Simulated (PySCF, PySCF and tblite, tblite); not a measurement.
**PF5 (PF5): a path driven as pseudorotation, and NMR exchange**

Aim: the barrier and rate of pseudorotation in PF5 (PF5) (`FP(F)(F)(F)F`), and what it does to NMR lines.

Computed with tblite 0.8.0 (tight binding) and PySCF 2.14.0 (DFT, with response routines of our own); each step states its level. Atoms count from 0 throughout.

## 1. The molecule as given

6 atoms, charge 0, multiplicity 1; geometry from: force field or distance geometry start.

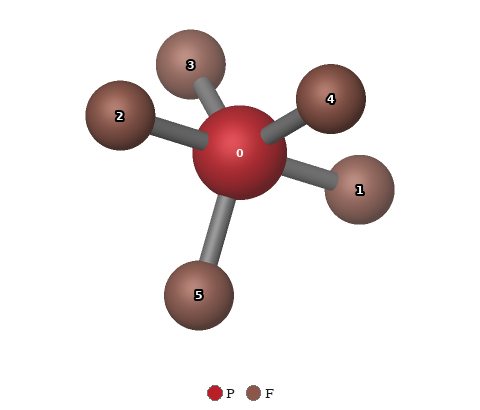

The starting geometry (phosphorus red, fluorine brown), atoms numbered.

## 2. GFN2-xTB relaxation, start minimum

Job settings and geometry (Å):

```
{"job": {"xc": "GFN2-xTB", "basis": "xTB", "kind": "relax"}, "charge": 0, "multiplicity": 1}
P      0.007900    -0.003300    -0.003000
F     -0.022700     0.000200     1.577300
F      0.025800     0.003200    -1.587300
F      1.558000     0.016500     0.006900
F     -0.791700     1.342900     0.002800
F     -0.774200    -1.357600    -0.018300
```

On the command line:

```bash
$ OMP_NUM_THREADS=1 python ens_run.py task.json out
```

This one command runs the whole study; its stages follow in the order run.

What it wrote:

```text
step      E/eV     max force
  0    -717.61322    0.504
  1    -717.61697    0.148
  2    -717.61776    0.088
  3    -717.61851    0.044
  4    -717.61861    0.036
  5    -717.61866    0.015
  6    -717.61867    0.008
  7    -717.61868    0.005
  8    -717.61868    0.004
  9    -717.61868    0.004
 10    -717.61868    0.005
 11    -717.61868    0.006
 12    -717.61868    0.007
 13    -717.61868    0.006
 14    -717.61869    0.003
 15    -717.61869    0.002
```

Relaxing gained 0.005 eV and moved the atoms by 0.01 Å on average (rms).

## 3. Relaxed scan, berry

Job settings and geometry (Å):

```
{"job": {"xc": "GFN2-xTB", "basis": "xTB", "coordinate": [["a", [5, 0, 1], 0.5], ["a", [5, 0, 2], 0.5], ["a", [5, 0, 3], -0.5], ["a", [5, 0, 4], -0.5]], "kind": "drive"}, "charge": 0, "multiplicity": 1}
P      0.000540     0.000252    -0.003622
F     -0.017701    -0.005745     1.584994
F      0.018773     0.006510    -1.592253
F      1.559728     0.013333     0.014432
F     -0.790245     1.344155    -0.007522
F     -0.767962    -1.356514    -0.017604
```

What it wrote:

```text
point  coordinate     E/eV
  0    -23.000     -717.60333
  1    -15.600     -717.57200
  2     -7.800     -717.54422
  3      0.000     -717.53349
  4      7.900     -717.54429
  5     15.600     -717.57201
  6     23.000     -717.60351
  7     30.000     -717.61867
```

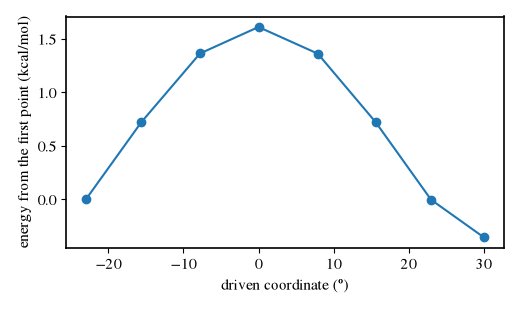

Energy along the scan.

## 4. Nudged elastic band, leg 1

Job settings and geometry (Å):

```
{"job": {"xc": "GFN2-xTB", "basis": "xTB", "kind": "neb"}, "charge": 0, "multiplicity": 1}
P      0.000540     0.000252    -0.003622
F     -0.017701    -0.005745     1.584994
F      0.018773     0.006510    -1.592253
F      1.559728     0.013333     0.014432
F     -0.790245     1.344155    -0.007522
F     -0.767962    -1.356514    -0.017604
```

What it wrote:

```text
image   E - E0 / eV
  0       0.0000
  1       0.0273
  2       0.0694
  3       0.0853
  4       0.0637
  5       0.0211
  6       0.0000
```

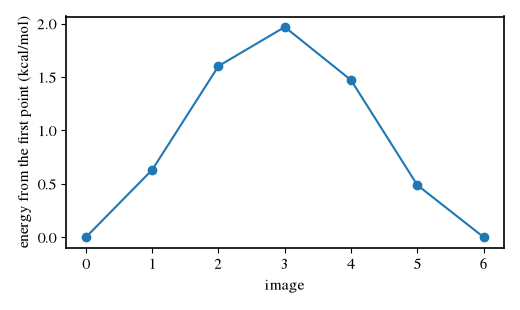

Energy along the band.

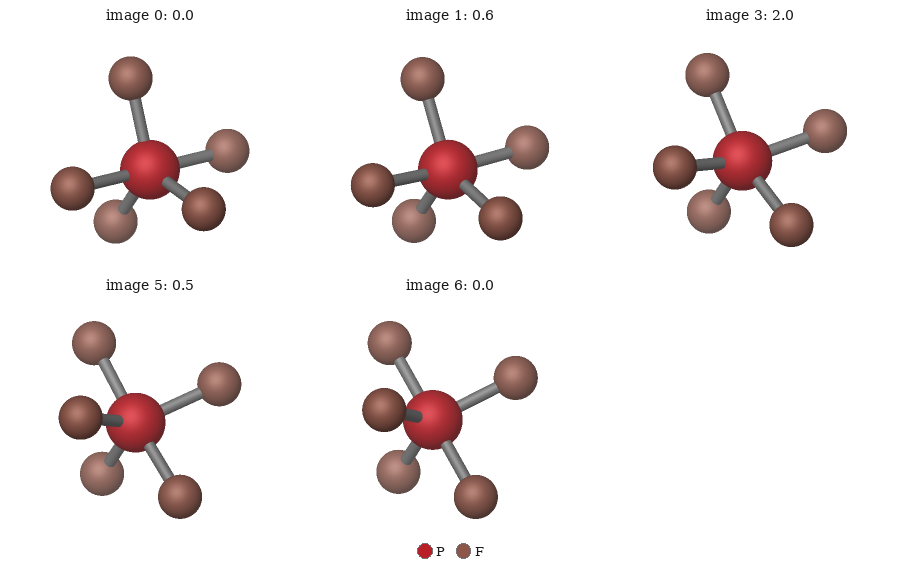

Images along the band, with energies in kcal/mol.

## 5. Saddle search, leg 1

Job settings and geometry (Å):

```
{"job": {"xc": "GFN2-xTB", "basis": "xTB", "kind": "saddle"}, "charge": 0, "multiplicity": 1}
P      0.015327     0.028974    -0.000236
F      0.165794     0.319674     1.547331
F      0.205265     0.338469    -1.541205
F      1.523575    -0.454745     0.013322
F     -1.172382     1.074378    -0.011715
F     -0.737579    -1.306749    -0.007498
```

What it wrote:

```text
step      E/eV     max force
  0    -717.53338   0.0526
  1    -717.53353   0.0020
lowest wavenumbers (cm-1): -81.9 279.8 279.9 393.9 458.0 458.0
```

Point group C4v; 1 imaginary mode, 82i cm⁻¹, carried by F1, F4, F2, F3. Steps downhill from it reached both ends.

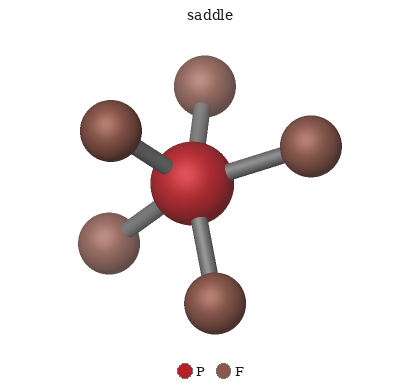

The saddle point.

## 6. DFT refinement, start: PBE0-D3(BJ)/def2-SVP

Job settings and geometry (Å):

```
{"job": {"xc": "PBE0", "basis": "def2-SVP", "kind": "refine"}, "charge": 0, "multiplicity": 1}
P      0.000540     0.000252    -0.003622
F     -0.017701    -0.005745     1.584994
F      0.018773     0.006510    -1.592253
F      1.559728     0.013333     0.014432
F     -0.790245     1.344155    -0.007522
F     -0.767962    -1.356514    -0.017604
```

What it wrote:

```text
step      E/eV     max force
  0    -22846.54622   0.4031
  1    -22846.55171   0.1630
  2    -22846.55272   0.0070
```

Wall time 17 s (1 thread of AMD EPYC, shared host); peak memory 0.45 GiB.

Relaxing gained 0.006 eV and moved the atoms by 0.01 Å on average (rms).

DFT refinement, saddle of leg 1: PBE0-D3(BJ)/def2-SVP:

Job settings and geometry (Å):

```
{"job": {"xc": "PBE0", "basis": "def2-SVP", "kind": "refine"}, "charge": 0, "multiplicity": 1}
P      0.016232     0.028688     0.000327
F      0.162999     0.313399     1.550375
F      0.198707     0.325593    -1.543645
F      1.526982    -0.443232     0.015988
F     -1.165612     1.081530    -0.009094
F     -0.739309    -1.305978    -0.013951
```

What it wrote:

```text
step      E/eV     max force
  0    -22846.41441   0.9814
  1    -22846.42457   0.3491
  2    -22846.42621   0.0278
  3    -22846.42623   0.0081
```

Run time: 23 s. Hardware: 1 thread of AMD EPYC, shared host; peak memory 0.45 GiB.

Gain 0.012 eV; displacement 0.01 Å root mean square.

## 7. Shieldings, start: PBE0/pcSseg-2

Job settings and geometry (Å):

```
{"job": {"kind": "nmr", "xc": "PBE0", "basis": "pcSseg-2", "pop": false}, "charge": 0, "multiplicity": 1}
P      0.001169     0.000281    -0.003598
F     -0.015364    -0.005839     1.589929
F      0.021292     0.006429    -1.597092
F      1.569641     0.013548     0.014480
F     -0.797932     1.349752    -0.007569
F     -0.775673    -1.362181    -0.017725
```

What it wrote:

```text
coarse grid: 7056 points
cycle   1  E = -840.2019968591  dE =  1.124e+00  |g| = 1.100e+00  |ddm| = 2.276e+00
cycle   2  E = -840.0167610712  dE =  1.852e-01  |g| = 1.613e+00  |ddm| = 1.255e+00
cycle   3  E = -840.3813235893  dE = -3.646e-01  |g| = 2.435e-02  |ddm| = 7.439e-01
cycle   4  E = -840.3813584358  dE = -3.485e-05  |g| = 1.465e-02  |ddm| = 1.523e-02
cycle   5  E = -840.3813792205  dE = -2.078e-05  |g| = 6.939e-03  |ddm| = 7.709e-03
cycle   6  E = -840.3813858212  dE = -6.601e-06  |g| = 1.085e-03  |ddm| = 2.744e-03
final grid: 69952 points
cycle   7  E = -840.3751698693  dE = -4.563e-05  |g| = 4.238e-03  |ddm| = 1.394e-02
cycle   8  E = -840.3751674071  dE =  2.462e-06  |g| = 5.907e-03  |ddm| = 3.807e-03
cycle   9  E = -840.3751721937  dE = -4.787e-06  |g| = 4.038e-04  |ddm| = 2.384e-03
cycle  10  E = -840.3751722048  dE = -1.104e-08  |g| = 2.922e-04  |ddm| = 2.392e-04
cycle  11  E = -840.3751722165  dE = -1.170e-08  |g| = 1.248e-05  |ddm| = 1.085e-04
cycle  12  E = -840.3751722165  dE = -2.001e-11  |g| = 3.490e-06  |ddm| = 5.343e-06
converged SCF energy = -840.3751722165

GIAO shielding tensors (ppm)
atom      isotropic    diamagn.    paramagn.     s11        s22        s33       span
  0 P      364.599     952.670    -588.071    279.986    406.388    407.422    127.436
  1 F      223.918     467.956    -244.038    164.011    164.864    342.878    178.867
  2 F      223.918     467.931    -244.013    164.005    164.865    342.884    178.879
  3 F      232.356     466.207    -233.852    149.715    199.640    347.713    197.998
  4 F      233.269     466.198    -232.929    151.016    200.203    348.588    197.572
  5 F      233.206     466.200    -232.994    150.913    200.125    348.580    197.667
```

Run time: 28 s. Hardware: 1 thread of AMD EPYC, shared host; peak memory 0.83 GiB.

This run: HOMO -12.27 eV, LUMO -0.10 eV; dipole 0.00 D.

## 8. Shieldings, saddle of leg 1: PBE0/pcSseg-2

Job settings and geometry (Å):

```
{"job": {"kind": "nmr", "xc": "PBE0", "basis": "pcSseg-2", "pop": false}, "charge": 0, "multiplicity": 1}
P      0.021656     0.038169     0.000416
F      0.166581     0.318585     1.555034
F      0.202645     0.331063    -1.548113
F      1.530329    -0.453011     0.015773
F     -1.176585     1.078395    -0.009352
F     -0.744626    -1.313201    -0.013758
```

What it wrote:

```text
coarse grid: 7056 points
cycle   1  E = -840.1922563656  dE =  1.126e+00  |g| = 1.105e+00  |ddm| = 2.289e+00
cycle   2  E = -839.9970680319  dE =  1.952e-01  |g| = 1.638e+00  |ddm| = 1.276e+00
cycle   3  E = -840.3747306417  dE = -3.777e-01  |g| = 2.745e-02  |ddm| = 7.584e-01
cycle   4  E = -840.3747545678  dE = -2.393e-05  |g| = 2.179e-02  |ddm| = 1.853e-02
cycle   5  E = -840.3748118764  dE = -5.731e-05  |g| = 6.815e-03  |ddm| = 9.707e-03
cycle   6  E = -840.3748179694  dE = -6.093e-06  |g| = 9.004e-04  |ddm| = 2.532e-03
final grid: 69952 points
cycle   7  E = -840.3687725367  dE = -4.816e-05  |g| = 3.727e-03  |ddm| = 1.437e-02
cycle   8  E = -840.3687711091  dE =  1.428e-06  |g| = 4.839e-03  |ddm| = 3.192e-03
cycle   9  E = -840.3687742888  dE = -3.180e-06  |g| = 2.596e-04  |ddm| = 1.985e-03
cycle  10  E = -840.3687742951  dE = -6.305e-09  |g| = 1.340e-04  |ddm| = 1.154e-04
cycle  11  E = -840.3687742974  dE = -2.336e-09  |g| = 2.935e-05  |ddm| = 5.642e-05
cycle  12  E = -840.3687742976  dE = -1.123e-10  |g| = 4.362e-06  |ddm| = 1.216e-05
converged SCF energy = -840.3687742976

GIAO shielding tensors (ppm)
atom      isotropic    diamagn.    paramagn.     s11        s22        s33       span
  0 P      358.307     952.307    -594.000    314.072    316.909    443.940    129.869
  1 F      201.746     467.309    -265.563     90.547    181.073    333.618    243.071
  2 F      201.720     467.310    -265.590     90.491    181.085    333.584    243.093
  3 F      202.094     467.350    -265.256     91.203    181.333    333.746    242.543
  4 F      202.208     467.347    -265.139     91.459    181.169    333.995    242.536
  5 F      276.549     465.594    -189.046    219.188    219.919    390.538    171.350
```

Wall time 28 s (1 thread of AMD EPYC, shared host); peak memory 0.83 GiB.

Key values: HOMO -11.92 eV, LUMO -1.52 eV; dipole 0.18 D.

## 9. Barriers, rates and exchange

Job settings and geometry (Å):

```
{"job": {"charge": 0, "mult": 1, "kind": "path", "smiles": "FP(F)(F)(F)F", "motion": "berry", "what": "Berry pseudorotation", "centre": 0, "atoms": {"centre": 0, "axial": [1, 2], "pivot": 5}, "study": "path", "level": {"kind": "nmr", "xc": "PBE0", "basis": "pcSseg-2"}, "fields": [60, 400, 700], "first": 5, "seed": 777, "refine": {"xc": "PBE0", "basis": "def2-SVP"}, "drives": [{"terms": [["a", [5, 0, 1], 0.5], ["a", [5, 0, 2], 0.5], ["a", [5, 0, 3], -0.5], ["a", [5, 0, 4], -0.5]], "to": 30, "n": 8}]}, "charge": 0, "multiplicity": 1}
P      0.000540     0.000252    -0.003622
F     -0.017701    -0.005745     1.584994
F      0.018773     0.006510    -1.592253
F      1.559728     0.013333     0.014432
F     -0.790245     1.344155    -0.007522
F     -0.767962    -1.356514    -0.017604
```

What it wrote:

```text
stationary points (kcal/mol above the start)
  n  kind          group   xTB      DFT    lowest mode
  0  minimum      D3h      0.00     0.00     120.0
  1  saddle       C4v      1.96     4.02     -81.9
  2  minimum      D3h      0.00     0.00     118.9

GFN2-xTB energies: T/K, barrier G, reaction G (kcal/mol), k forward, k back (1/s)
 150.00     2.09     0.00   8.56e+09   8.56e+09
 200.00     2.22     0.00   4.73e+10   4.73e+10
 250.00     2.36     0.00   1.34e+11   1.34e+11
 298.15     2.52     0.00   2.66e+11   2.66e+11
 350.00     2.70     0.00   4.54e+11   4.54e+11
 400.00     2.88     0.00   6.71e+11   6.71e+11
 500.00     3.26     0.00   1.17e+12   1.17e+12

PBE0-D3(BJ)/def2-SVP energies: T/K, barrier G, reaction G (kcal/mol), k forward, k back (1/s)
 150.00     3.04    -0.00    3.5e+08    3.5e+08
 200.00     3.17    -0.00    4.3e+09    4.3e+09
 250.00     3.32    -0.00   1.97e+10   1.97e+10
 298.15     3.47    -0.00   5.32e+10   5.32e+10
 350.00     3.65    -0.00   1.15e+11   1.15e+11
 400.00     3.83    -0.00   2.02e+11   2.02e+11
 500.00     4.22    -0.00   4.49e+11   4.49e+11

PBE0/pcSseg-2 + D3(BJ) energies: T/K, barrier G, reaction G (kcal/mol), k forward, k back (1/s)
 150.00     4.14    -0.00   8.75e+06   8.75e+06
 200.00     4.27    -0.00    2.7e+08    2.7e+08
 250.00     4.42    -0.00   2.15e+09   2.15e+09
 298.15     4.57    -0.00   8.32e+09   8.32e+09
 350.00     4.75    -0.00   2.37e+10   2.37e+10
 400.00     4.93    -0.00   5.07e+10   5.07e+10
 500.00     5.31    -0.00   1.49e+11   1.49e+11
```

Barriers by level (kcal/mol; entropies in cal/(mol K)). Zero-point and thermal terms come from xTB in every row. ΔG‡ leaves symmetry out; the rate counts equivalent paths (a factor of 3); effective ΔG‡, where given, is the barrier that would give that rate by Eyring's equation alone:

| level | ΔE‡ | with zero-point | ΔH‡ | ΔS‡ | ΔG‡ (298 K) | ΔE of reaction | k at 298 K (1/s) | effective ΔG‡ |
| --- | --- | --- | --- | --- | --- | --- | --- | --- |
| GFN2-xTB | 1.96 | 1.88 | 1.35 | -3.9 | 2.52 | 0.00 | 2.7e+11 | 1.87 |
| PBE0-D3(BJ)/def2-SVP | 2.92 | 2.83 | 2.31 | -3.9 | 3.47 | 0.00 | 5.3e+10 | 2.82 |
| PBE0/pcSseg-2 + D3(BJ) | 4.02 | 3.93 | 3.41 | -3.9 | 4.57 | 0.00 | 8.3e+09 | 3.92 |

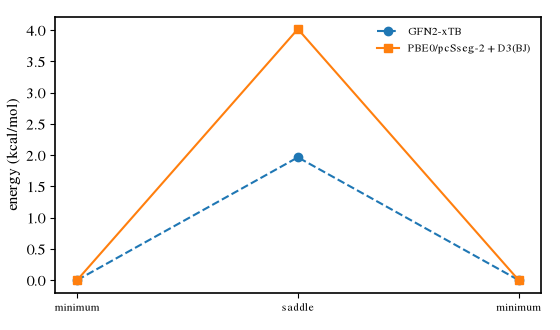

Stationary points at both levels.

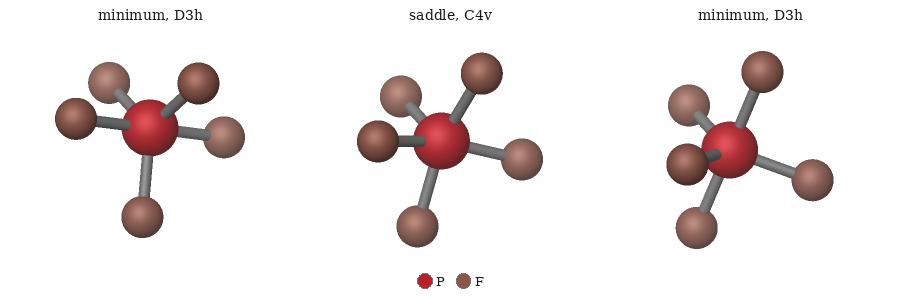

The stationary points in order.

Sites that the driver pairs across this motion, and where their lines would merge (no couplings; faster rotations or exchange between molecules can average them sooner):

| nucleus | sites: shielding (ppm) | proton frequency (MHz) | spread (Hz) | coalescence (K) | lines at 298 K |
| --- | --- | --- | --- | --- | --- |
| ¹⁹F | F1, F2: 223.9; F3, F4, F5: 232.9 | 60 | 510 | 90 | 1 |
| ¹⁹F | F1, F2: 223.9; F3, F4, F5: 232.9 | 400 | 3398 | 98 | 1 |
| ¹⁹F | F1, F2: 223.9; F3, F4, F5: 232.9 | 700 | 5947 | 101 | 1 |

## 10. What came out

```
                        quantity                              value
barrier (PBE0/pcSseg-2 + D3(BJ))   ΔE‡ 4.0, ΔG‡(298 K) 4.6 kcal/mol
              barrier (GFN2-xTB)                   ΔE‡ 2.0 kcal/mol
                   rate at 298 K                        8.3e+09 s⁻¹
                 end of the path  the start, renumbered or mirrored
           coalescence of ¹⁹F F1                   101 K at 700 MHz
```

In words: DFT puts the top 4.0 kcal/mol above the start (xTB: 2.0); the rate from the DFT barrier is 8.3e+09 s⁻¹ at 298 K. An error of 1.4 kcal/mol changes that rate tenfold. The ¹⁹F lines of F1 and its partners, 5947 Hz apart at 700 MHz, merge at 101 K, so by this path alone the exchange at 298 K is fast for them; other paths were not followed.
